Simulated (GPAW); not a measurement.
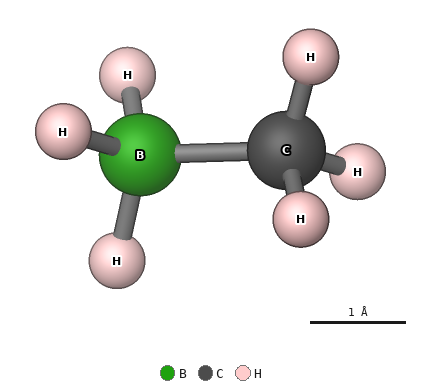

**Figure 1.** The structure (ball-and-stick view, seen at a tilt).

## CH$_{6}$B (charge −1): calculation of the molecule and its ions

CH$_{6}$B, charge −1, SMILES [H][B-]([H])([H])C, computed with RPBE/real-space grid, scalar-relativistic datasets (GPAW 26.7.0).

The geometry comes from this level: GFN2-xTB.

### Input (run.py)
```python
from ase import Atoms
from gpaw import GPAW

# Structure
atoms = Atoms(['B', 'C', 'H', 'H', 'H', 'H', 'H', 'H'],
    positions=[[ -0.002120,   0.003030,  -0.820260],
               [  0.002160,  -0.002850,   0.828840],
               [ -1.010180,   0.041900,   1.245300],
               [  0.550190,   0.849940,   1.244930],
               [  0.469650,  -0.905360,   1.238890],
               [  1.151450,  -0.035240,  -1.249110],
               [ -0.546150,   1.024230,  -1.240270],
               [ -0.615010,  -0.975650,  -1.248310]])
atoms.center(vacuum=6.0)

energies = {}
for name, charge, unpaired in [('start', -1, 0), ('oxidised', 0, 1)]:
    atoms.set_initial_magnetic_moments([unpaired / len(atoms)] * len(atoms))
    gpaw_calc = GPAW(mode='fd',
                     h=0.18,
                     xc='RPBE',
                     charge=charge,
                     occupations={'name': 'fermi-dirac', 'width': 0.0, 'fixmagmom': unpaired > 0},
                     maxiter=100,
                     symmetry='off',
                     txt='-')
    atoms.calc = gpaw_calc
    energies[name] = atoms.get_potential_energy()
    print(f'{name:10} {energies[name]:12.5f} eV')

ip = energies['oxidised'] - energies['start']
print(f'Vertical IP             {ip:.3f} eV')
```

Launched with:
```bash
python run.py
```

### What the program printed
```
__  _  _
 | _ |_)|_||  |
 |__||  | ||/\| - 26.7.0

units:  Angstrom and eV
cores:  1
OpenMP: False

Versions:
  Python: 3.12.14
  ASE:    3.29.0
  Numpy:  2.5.5
  Scipy:  1.18.1
  Libxc:  7.0.0

        _gpaw.cpython-312-aarch64-linux-gnu.so

Input parameters:
  mode=FD(),
  charge=-1,
  h=0.18,
  maxiter=100,
  occupations=Occupations(name='fermi-dirac', width=0.0, fixmagmom=False),
  symmetry=Symmetry(point_group=False, time_reversal=False),
  xc=XC(name='RPBE')

Diagonalizing LCAO Hamiltonian
Converting LCAO to fd mode
          .----------------------------------.
         /|                                  |
        / |                                  |
       /  |                                  |
      /   |                                  |
     /    |                                  |
    /     |                                  |
   /      |                                  |
  /       |                                  |
 *        |                                  |
 |        |                                  |
 |        |              H                   |
 |        |         H  C                     |
 |        |            H                     |
 |        |           H                      |
 |        |            B  H                  |
 |        |          H                       |
 |        |                                  |
 |        .----------------------------------.
 |       /                                  /
 |      /                                  /
 |     /                                  /
 |    /                                  /
 |   /                                  /
 |  /                                  /
 | /                                  /
 |/                                  /
 *----------------------------------*

Atoms  # Å, Bohr magnetons
|   | symbol |        x |        y |        z |    initial magnetic moments |
|---|--------|----------|----------|----------|-----------------------------|
| 0 |      B | 7.008060 | 6.978680 | 6.428850 | ( 0.0000,  0.0000,  0.0000) |
| 1 |      C | 7.012340 | 6.972800 | 8.077950 | ( 0.0000,  0.0000,  0.0000) |
| 2 |      H | 6.000000 | 7.017550 | 8.494410 | ( 0.0000,  0.0000,  0.0000) |
| 3 |      H | 7.560370 | 7.825590 | 8.494040 | ( 0.0000,  0.0000,  0.0000) |
| 4 |      H | 7.479830 | 6.070290 | 8.488000 | ( 0.0000,  0.0000,  0.0000) |
| 5 |      H | 8.161630 | 6.940410 | 6.000000 | ( 0.0000,  0.0000,  0.0000) |
| 6 |      H | 6.464030 | 7.999880 | 6.008840 | ( 0.0000,  0.0000,  0.0000) |
| 7 |      H | 6.395170 | 6.000000 | 6.000800 | ( 0.0000,  0.0000,  0.0000) |

Unit cell  # Å
| periodic |         x |         y |         z |   lengths |    angles |
|----------|-----------|-----------|-----------|-----------|-----------|
|       no | 14.161630 |  0.000000 |  0.000000 | 14.161630 | 90.000000 |
|       no |  0.000000 | 13.999880 |  0.000000 | 13.999880 | 90.000000 |
|       no |  0.000000 |  0.000000 | 14.494410 | 14.494410 | 90.000000 |

Number of symmetries: 1
Symmetry operations  # r_c * U_cc + t_c -> r_c
|   | kind |            matrix            |
|---|------|------------------------------|
| 0 |  E   |  1, 0, 0,  0, 1, 0,  0, 0, 1 |

BZ-sampling:
  Number of BZ points: 1
  Number of IBZ points: 1

  Monkhorst-Pack size: [1, 1, 1]
  Monkhorst-Pack shift: [0, 0, 0]

K-points  # in reciprocal-cell coordinates
|   |                                coordinates |     weight |
|---|--------------------------------------------|------------|
| 0 | (  0.00000000,   0.00000000,   0.00000000) | 1.00000000 |

Uniform wave function grid shape: (np.int64(79), np.int64(75), np.int64(79))
Spin-components: 1 (collinear spins)
Bands:           13
Projectors:      28
Spin-degeneracy: 2
Datatype:        float64

  Storage: CPU
  Wave functions: 48_679_800 bytes (48_679_800 per core)

Parallelization:
  kpt:    1
  domain: 1
  band:   1

Density:
  Valence electrons: 13.0
  Components: 1
  Grid points: [80 76 80]
  Charge: -1.0  # |e|

Potential:
  Grid points: [80 76 80]

species:
  B:
    name:    Boron
    Z:       5.0
    valence: 3
    core:    2
    charge:  0.0  # [|e|]
    file:    B.RPBE.gz
    compensation charges:
      type: gauss
      rc: 0.20  # [Å]
      lmax: 2
    cutoffs:
      filter: 1.14  # [Å]
      core: 1.38  # [Å]
    projectors
    | kind |    occ | energy [eV] | rcut [Å] |
    |------|--------|-------------|----------|
    |   2s |  2.000 |      -9.489 |    0.635 |
    |   2p |  1.000 |      -3.587 |    0.635 |
    |    s |        |      17.723 |    0.635 |
    |    p |        |      23.625 |    0.635 |
    |    d |        |       0.000 |    0.635 |

    Using partial waves for B as LCAO basis

  C:
    name:    Carbon
    Z:       6.0
    valence: 4
    core:    2
    charge:  0.0  # [|e|]
    file:    C.RPBE.gz
    compensation charges:
      type: gauss
      rc: 0.20  # [Å]
      lmax: 2
    cutoffs:
      filter: 1.14  # [Å]
      core: 1.14  # [Å]
    projectors
    | kind |    occ | energy [eV] | rcut [Å] |
    |------|--------|-------------|----------|
    |   2s |  2.000 |     -13.815 |    0.635 |
    |   2p |  2.000 |      -5.254 |    0.635 |
    |    s |        |      13.396 |    0.635 |
    |    p |        |      21.957 |    0.635 |
    |    d |        |       0.000 |    0.635 |

    Using partial waves for C as LCAO basis

  H:
    name:    Hydrogen
    Z:       1.0
    valence: 1
    core:    0
    charge:  0.0  # [|e|]
    file:    H.RPBE.gz
    compensation charges:
      type: gauss
      rc: 0.15  # [Å]
      lmax: 2
    cutoffs:
      filter: 0.85  # [Å]
      core: 0.53  # [Å]
    projectors
    | kind |    occ | energy [eV] | rcut [Å] |
    |------|--------|-------------|----------|
    |   1s |  1.000 |      -6.572 |    0.476 |
    |    s |        |      20.639 |    0.476 |
    |    p |        |       0.000 |    0.476 |

    Using partial waves for H as LCAO basis

Reference energy: -1776.341728  # eV

eigensolver:
  PPCG
  Converge bands: occupied
  niter=2

density mixing:
  MSR1-Mixer
  Pratt-step length: 0.05
  Maximum mixing coefficient: 0.75
  Old densities: 10
  SVD Regularization: 0.005
  Good broyden scale: 1.0
  Trust region scale: 1.0
  Backstep threshold: 4.0
  History deletion threshold: 6.0
  Fourier metric: weight=20.0, sigma=0.015

occupation numbers:
  # Zero width

FastPoissonSolver using
    Stencil: 6*3+1=19 point O(h^6) finite-difference Laplacian
    FFT axes: []
    FST axes: [np.int64(1), np.int64(0), np.int64(2)]

xc functional:
  name: RPBE with 2 nearest neighbor stencil
interpolation: tri-quintic # 5. degree polynomial

Initialization done in: 3.554 s

convergence criteria:
- Maximum [total energy] change in last 3 cyles: 0.0005 eV / valence electron
- Maximum integral of absolute [dens]ity change: 0.0001 electrons / valence electron
- Maximum integral of absolute [eigenst]ate change: 4e-08 eV^2 / valence electron
maximum number of iterations: 100

SCF iterations
|iter     |     time |      energy | eigst |  dens |
|---------|----------|-------------|-------|-------|
|iter:   1| 00:00:05 |  -38.807411 | +1.21 |       |
|iter:   2| 00:00:07 |  -38.547652 | +0.02 | -0.61 |
|iter:   3| 00:00:10 |  -37.029432 | +0.55 | -0.64 |
|iter:   4| 00:00:12 |  -36.930530 | +0.37 | -1.14 |
|iter:   5| 00:00:14 |  -36.938608 | -0.85 | -1.51 |
|iter:   6| 00:00:16 |  -36.939799 | -1.78 | -2.15 |
|iter:   7| 00:00:18 |  -36.940243c| -2.50 | -2.44 |
|iter:   8| 00:00:20 |  -36.940255c| -3.06 | -3.09 |
|iter:   9| 00:00:23 |  -36.940270c| -3.73 | -3.50 |
|iter:  10| 00:00:25 |  -36.940272c| -4.37 | -3.78 |
|iter:  11| 00:00:27 |  -36.940272c| -4.90 | -4.21c|
|iter:  12| 00:00:29 |  -36.940272c| -5.37 | -4.34c|
|iter:  13| 00:00:32 |  -36.940272c| -5.98 | -4.89c|
|iter:  14| 00:00:34 |  -36.940272c| -6.53 | -4.98c|
|iter:  15| 00:00:36 |  -36.940272c| -7.08 | -5.54c|
|iter:  16| 00:00:39 |  -36.940272c| -7.54c| -5.52c|

Converged in 16 steps
SCF loop duration: 34.564 s (2.160 s/step)
Energy contributions relative to reference atoms: (reference = -1776.341728)

Energy contributions:
  Kinetic:          37.664628
  Coulomb:         -37.439725
  Zero:              0.065823
  External:          0.000000
  Xc:              -37.230998
  Entropy:           0.000000
  Spinorbit:         0.000000
  ----------------------------
  Free energy:     -36.940272
  Extrapolated:    -36.940272

dipole moment: (-7.007507, -6.977487, -6.573474)  # |e|*Ang

Fermi level: 1.123
Eigenvalues  # (at kpt = [0.000, 0.000, 0.000])
| band index |      eig [eV] | occ [0-2] |
|------------|---------------|-----------|
|          0 |       -11.102 |     2.000 |
|          1 |        -5.438 |     2.000 |
|          2 |        -3.891 |     2.000 |
|          3 |        -3.889 |     2.000 |
|          4 |        -0.943 |     2.000 |
|          5 |        -0.590 |     2.000 |
|          6 |        -0.588 |     2.000 |
|          7 |         2.835 |     0.000 |
|          8 |         3.201 |     0.000 |
|          9 |         3.272 |     0.000 |
|         10 |         3.289 |     0.000 |
|         11 |         3.718 |     0.000 |
|         12 |         4.138 |     0.000 |

Gap: 3.423 eV
Transition (v -> c):
  (s=0, k=0, n=6, [0.00, 0.00, 0.00]) -> (s=0, k=0, n=7, [0.00, 0.00, 0.00])
No difference between direct/indirect transitions
vacuum-level: 0.000  # V
start         -36.94027 eV
  __  _  _
 | _ |_)|_||  |
 |__||  | ||/\| - 26.7.0

units:  Angstrom and eV
cores:  1
OpenMP: False

Versions:
  Python: 3.12.14
  ASE:    3.29.0
  Numpy:  2.5.5
  Scipy:  1.18.1
  Libxc:  7.0.0

        _gpaw.cpython-312-aarch64-linux-gnu.so

Input parameters:
  mode=FD(),
  charge=0.0,
  h=0.18,
  maxiter=100,
  occupations=Occupations(name='fermi-dirac', width=0.0, fixmagmom=True),
  symmetry=Symmetry(point_group=False, time_reversal=False),
  xc=XC(name='RPBE')

Diagonalizing LCAO Hamiltonian
Converting LCAO to fd mode
          .----------------------------------.
         /|                                  |
        / |                                  |
       /  |                                  |
      /   |                                  |
     /    |                                  |
    /     |                                  |
   /      |                                  |
  /       |                                  |
 *        |                                  |
 |        |                                  |
 |        |              H                   |
 |        |         H  C                     |
 |        |            H                     |
 |        |           H                      |
 |        |            B  H                  |
 |        |          H                       |
 |        |                                  |
 |        .----------------------------------.
 |       /                                  /
 |      /                                  /
 |     /                                  /
 |    /                                  /
 |   /                                  /
 |  /                                  /
 | /                                  /
 |/                                  /
 *----------------------------------*

Atoms  # Å, Bohr magnetons
|   | symbol |        x |        y |        z |    initial magnetic moments |
|---|--------|----------|----------|----------|-----------------------------|
| 0 |      B | 7.008060 | 6.978680 | 6.428850 | ( 0.0000,  0.0000,  0.1250) |
| 1 |      C | 7.012340 | 6.972800 | 8.077950 | ( 0.0000,  0.0000,  0.1250) |
| 2 |      H | 6.000000 | 7.017550 | 8.494410 | ( 0.0000,  0.0000,  0.1250) |
| 3 |      H | 7.560370 | 7.825590 | 8.494040 | ( 0.0000,  0.0000,  0.1250) |
| 4 |      H | 7.479830 | 6.070290 | 8.488000 | ( 0.0000,  0.0000,  0.1250) |
| 5 |      H | 8.161630 | 6.940410 | 6.000000 | ( 0.0000,  0.0000,  0.1250) |
| 6 |      H | 6.464030 | 7.999880 | 6.008840 | ( 0.0000,  0.0000,  0.1250) |
| 7 |      H | 6.395170 | 6.000000 | 6.000800 | ( 0.0000,  0.0000,  0.1250) |

Unit cell  # Å
| periodic |         x |         y |         z |   lengths |    angles |
|----------|-----------|-----------|-----------|-----------|-----------|
|       no | 14.161630 |  0.000000 |  0.000000 | 14.161630 | 90.000000 |
|       no |  0.000000 | 13.999880 |  0.000000 | 13.999880 | 90.000000 |
|       no |  0.000000 |  0.000000 | 14.494410 | 14.494410 | 90.000000 |

Number of symmetries: 1
Symmetry operations  # r_c * U_cc + t_c -> r_c
|   | kind |            matrix            |
|---|------|------------------------------|
| 0 |  E   |  1, 0, 0,  0, 1, 0,  0, 0, 1 |

BZ-sampling:
  Number of BZ points: 1
  Number of IBZ points: 1

  Monkhorst-Pack size: [1, 1, 1]
  Monkhorst-Pack shift: [0, 0, 0]

K-points  # in reciprocal-cell coordinates
|   |                                coordinates |     weight |
|---|--------------------------------------------|------------|
| 0 | (  0.00000000,   0.00000000,   0.00000000) | 1.00000000 |

Uniform wave function grid shape: (np.int64(79), np.int64(75), np.int64(79))
Spin-components: 2 (collinear spins)
Bands:           13
Projectors:      28
Spin-degeneracy: 1
Datatype:        float64

  Storage: CPU
  Wave functions: 97_359_600 bytes (97_359_600 per core)

Parallelization:
  kpt:    1
  domain: 1
  band:   1

Density:
  Valence electrons: 13.0
  Components: 2
  Grid points: [80 76 80]
  Charge: 0.0  # |e|

Potential:
  Grid points: [80 76 80]

species:
  B:
    name:    Boron
    Z:       5.0
    valence: 3
    core:    2
    charge:  0.0  # [|e|]
    file:    B.RPBE.gz
    compensation charges:
      type: gauss
      rc: 0.20  # [Å]
      lmax: 2
    cutoffs:
      filter: 1.14  # [Å]
      core: 1.38  # [Å]
    projectors
    | kind |    occ | energy [eV] | rcut [Å] |
    |------|--------|-------------|----------|
    |   2s |  2.000 |      -9.489 |    0.635 |
    |   2p |  1.000 |      -3.587 |    0.635 |
    |    s |        |      17.723 |    0.635 |
    |    p |        |      23.625 |    0.635 |
    |    d |        |       0.000 |    0.635 |

    Using partial waves for B as LCAO basis

  C:
    name:    Carbon
    Z:       6.0
    valence: 4
    core:    2
    charge:  0.0  # [|e|]
    file:    C.RPBE.gz
    compensation charges:
      type: gauss
      rc: 0.20  # [Å]
      lmax: 2
    cutoffs:
      filter: 1.14  # [Å]
      core: 1.14  # [Å]
    projectors
    | kind |    occ | energy [eV] | rcut [Å] |
    |------|--------|-------------|----------|
    |   2s |  2.000 |     -13.815 |    0.635 |
    |   2p |  2.000 |      -5.254 |    0.635 |
    |    s |        |      13.396 |    0.635 |
    |    p |        |      21.957 |    0.635 |
    |    d |        |       0.000 |    0.635 |

    Using partial waves for C as LCAO basis

  H:
    name:    Hydrogen
    Z:       1.0
    valence: 1
    core:    0
    charge:  0.0  # [|e|]
    file:    H.RPBE.gz
    compensation charges:
      type: gauss
      rc: 0.15  # [Å]
      lmax: 2
    cutoffs:
      filter: 0.85  # [Å]
      core: 0.53  # [Å]
    projectors
    | kind |    occ | energy [eV] | rcut [Å] |
    |------|--------|-------------|----------|
    |   1s |  1.000 |      -6.572 |    0.476 |
    |    s |        |      20.639 |    0.476 |
    |    p |        |       0.000 |    0.476 |

    Using partial waves for H as LCAO basis

Reference energy: -1776.341728  # eV

eigensolver:
  PPCG
  Converge bands: occupied
  niter=2

density mixing:
  MSR1-Mixer
  Pratt-step length: 0.05
  Maximum mixing coefficient: 0.75
  Old densities: 10
  SVD Regularization: 0.005
  Good broyden scale: 1.0
  Trust region scale: 1.0
  Backstep threshold: 4.0
  History deletion threshold: 6.0
  Fourier metric: weight=20.0, sigma=0.015

occupation numbers:
  Fixed magnetic moment: 1.000
  # Zero width

FastPoissonSolver using
    Stencil: 6*3+1=19 point O(h^6) finite-difference Laplacian
    FFT axes: []
    FST axes: [np.int64(1), np.int64(0), np.int64(2)]

xc functional:
  name: RPBE with 2 nearest neighbor stencil
interpolation: tri-quintic # 5. degree polynomial

Initialization done in: 3.867 s

convergence criteria:
- Maximum [total energy] change in last 3 cyles: 0.0005 eV / valence electron
- Maximum integral of absolute [dens]ity change: 0.0001 electrons / valence electron
- Maximum integral of absolute [eigenst]ate change: 4e-08 eV^2 / valence electron
maximum number of iterations: 100

SCF iterations
|iter     |     time |      energy | eigst |  dens |  magmom |
|---------|----------|-------------|-------|-------|---------|
|iter:   1| 00:00:45 |  -36.506665 | +1.30 |       |  +0.9980|
|iter:   2| 00:00:49 |  -35.969078 | +0.17 | -0.41 |  +0.9981|
|iter:   3| 00:00:53 |  -34.379844 | +0.38 | -0.44 |  +0.9986|
|iter:   4| 00:00:57 |  -33.927463 | +0.57 | -0.52 |  +0.9992|
|iter:   5| 00:01:02 |  -33.450848 | -0.06 | -0.58 |  +0.9994|
|iter:   6| 00:01:06 |  -33.333830 | -0.19 | -0.64 |  +0.9995|
|iter:   7| 00:01:10 |  -33.108971 | -0.73 | -0.68 |  +0.9998|
|iter:   8| 00:01:15 |  -33.039707 | -0.91 | -0.84 |  +0.9999|
|iter:   9| 00:01:19 |  -33.046361 | -1.64 | -1.08 |  +0.9999|
|iter:  10| 00:01:23 |  -33.083723 | -1.52 | -1.42 |  +1.0000|
|iter:  11| 00:01:28 |  -33.061901 | -1.52 | -0.95 |  +1.0000|
|iter:  12| 00:01:32 |  -33.070658 | -1.94 | -1.63 |  +1.0000|
|iter:  13| 00:01:37 |  -33.069829 | -2.00 | -1.46 |  +1.0000|
|iter:  14| 00:01:41 |  -33.069171c| -2.70 | -1.63 |  +1.0000|
|iter:  15| 00:01:46 |  -33.068905c| -2.75 | -1.85 |  +1.0000|
|iter:  16| 00:01:50 |  -33.068952c| -3.13 | -2.30 |  +1.0000|
|iter:  17| 00:01:55 |  -33.068974c| -3.71 | -2.57 |  +1.0000|
|iter:  18| 00:01:59 |  -33.068981c| -4.30 | -3.04 |  +1.0000|
|iter:  19| 00:02:04 |  -33.068982c| -4.77 | -3.28 |  +1.0000|
|iter:  20| 00:02:08 |  -33.068982c| -5.60 | -4.07c|  +1.0000|
|iter:  21| 00:02:13 |  -33.068982c| -6.06 | -3.86 |  +1.0000|
|iter:  22| 00:02:17 |  -33.068982c| -6.20 | -4.04c|  +1.0000|
|iter:  23| 00:02:21 |  -33.068982c| -7.05 | -4.21c|  +1.0000|
|iter:  24| 00:02:26 |  -33.068982c| -7.41c| -4.78c|  +1.0000|

Converged in 24 steps
SCF loop duration: 103.353 s (4.306 s/step)
Energy contributions relative to reference atoms: (reference = -1776.341728)

Energy contributions:
  Kinetic:          33.107955
  Coulomb:         -36.406950
  Zero:              0.068486
  External:          0.000000
  Xc:              -29.838473
  Entropy:           0.000000
  Spinorbit:         0.000000
  ----------------------------
  Free energy:     -33.068982
  Extrapolated:    -33.068982

dipole moment: (-0.015893, 0.028770, 0.157981)  # |e|*Ang

Total magnetic moment: (0.000000, 0.000000, 1.000000)

Local magnetic moments
|        x |        y |        z |
|----------|----------|----------|
| 0.000000 | 0.000000 | 0.078292 |  # B    0
| 0.000000 | 0.000000 | 0.052361 |  # C    1
| 0.000000 | 0.000000 | 0.014809 |  # H    2
| 0.000000 | 0.000000 | 0.014008 |  # H    3
| 0.000000 | 0.000000 | 0.012208 |  # H    4
| 0.000000 | 0.000000 | 0.057571 |  # H    5
| 0.000000 | 0.000000 | 0.093975 |  # H    6
| 0.000000 | 0.000000 | 0.057673 |  # H    7

Fermi levels: -3.842, -7.242
Eigenvalues  # (at kpt = [0.000, 0.000, 0.000])
| band index |      eig [eV] | occ [0-1] |      eig [eV] | occ [0-1] |
|------------|---------------|-----------|---------------|-----------|
|          0 |       -17.464 |     1.000 |       -17.231 |     1.000 |
|          1 |       -12.945 |     1.000 |       -12.258 |     1.000 |
|          2 |       -10.277 |     1.000 |        -9.939 |     1.000 |
|          3 |       -10.077 |     1.000 |        -9.899 |     1.000 |
|          4 |        -8.277 |     1.000 |        -7.528 |     1.000 |
|          5 |        -7.871 |     1.000 |        -7.320 |     1.000 |
|          6 |        -7.759 |     1.000 |        -7.164 |     0.000 |
|          7 |        -0.520 |     0.000 |        -0.454 |     0.000 |
|          8 |         0.116 |     0.000 |         0.208 |     0.000 |
|          9 |         0.311 |     0.000 |         0.388 |     0.000 |
|         10 |         0.365 |     0.000 |         0.402 |     0.000 |
|         11 |         0.978 |     0.000 |         1.047 |     0.000 |
|         12 |         1.075 |     0.000 |         1.149 |     0.000 |

Gap: 6.644 eV
Transition (v -> c):
  (s=1, k=0, n=6, [0.00, 0.00, 0.00]) -> (s=0, k=0, n=7, [0.00, 0.00, 0.00])
No difference between direct/indirect transitions
vacuum-level: 0.000  # V
oxidised      -33.06898 eV
Vertical IP             3.871 eV
```

### Summary

| quantity | value |
| --- | --- |
| outcome | converged |
| ionisation energy | 3.87 eV |
| hardware | 1 thread of Arm Neoverse V2, 24 GiB of memory available, shared host |
| wall time | 2.4 min |
| peak memory | 2.2 GiB |
